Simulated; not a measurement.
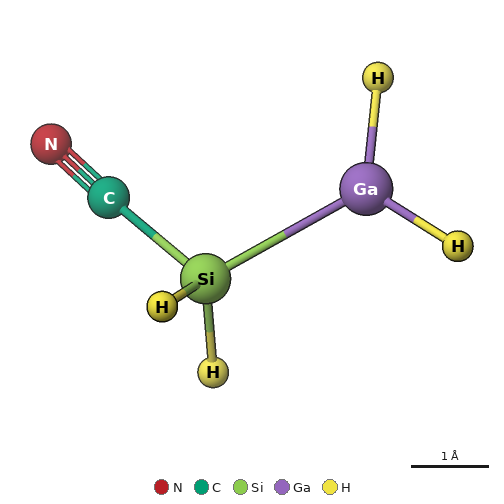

Starting geometry of the run.

Input file:

```yaml
crystal:
  periodic: [false, false, false]
  atoms:
    - {symbol: N, position_ang: [1.929363, -0.823633, 2.138239]}
    - {symbol: C, position_ang: [1.359986, -0.194081, 1.358410]}
    - {symbol: Si, position_ang: [0.399321, 0.745824, 0.086129]}
    - {symbol: Ga, position_ang: [-1.274364, -0.673693, -0.938560]}
    - {symbol: H, position_ang: [1.400236, 1.248475, -0.890524]}
    - {symbol: H, position_ang: [-0.193115, 1.907507, 0.798829]}
    - {symbol: H, position_ang: [-2.188447, -0.041924, -2.045724]}
    - {symbol: H, position_ang: [-1.432971, -2.168476, -0.506799]}
basis:
  gaussian: {orbitals: def2-SVP}
hamiltonian: {xc: {name: r2SCAN}, dispersion: d3bj}
md: {timestep: 0.5 fs, n_steps: 30, ensemble: nvt_nose_hoover, temperature: 500, initial_velocities: maxwell_boltzmann, seed: 739}
```

It was started with:

```sh
dft run in.yaml --threads 2 --pin off --events-out ev --progress --plain --max-ram 4352MiB
```

Result (its end):

```
mean field -62832.94248105 eV, -2309.0680464803 hartree, gradient 1.5e-5 eV, S^2 0.000000; 1 other end points of the search recorded, 0 dependent functions left out
the calculation of the forces begins
reference -62832.94249246 eV, -2309.0680468999 hartree; 31, 31 occupied and 67, 67 virtual orbitals, 1113 factors
md step    30: t =    15.00 fs  T =   262.8 K  F+E_penalty+E_count = -62832.98973012 eV  E_kin = 0.203779 eV  conserved = -62832.78749334 eV  (30 SCF iters)
Total energy: -62832.98974154 eV, -2309.0697832715 hartree
Atom 0 at     1.907001    -0.754839     2.149408 Å, force     1.954304    -1.913484     2.841559 eV/Å
Atom 1 at     1.314561    -0.280928     1.303360 Å, force    -1.359638     1.753793    -2.346229 eV/Å
Atom 2 at     0.428050     0.733937     0.064827 Å, force    -0.823373    -0.031095     0.070320 eV/Å
Atom 3 at    -1.273286    -0.670563    -0.927295 Å, force     0.284094     0.490454    -0.644918 eV/Å
Atom 4 at     1.409004     1.558092    -0.666626 Å, force     0.209439    -0.033244    -0.333960 eV/Å
Atom 5 at    -0.341690     1.691834     0.911151 Å, force    -0.071518     0.132995     0.093238 eV/Å
Atom 6 at    -2.206392     0.071069    -1.966784 Å, force    -0.035454    -0.235948     0.215387 eV/Å
Atom 7 at    -1.298227    -2.181813    -0.606837 Å, force    -0.157855    -0.163472     0.104604 eV/Å
Dipole moment:    -0.467668     0.204806    -0.577728 e Å
```

The calculation finished and met its thresholds.

Cost: the run behind this (8 atoms in its input) needed 1.9 min (wall time) on 2 threads of Arm Neoverse V1. The host was shared, and the program was a development build.
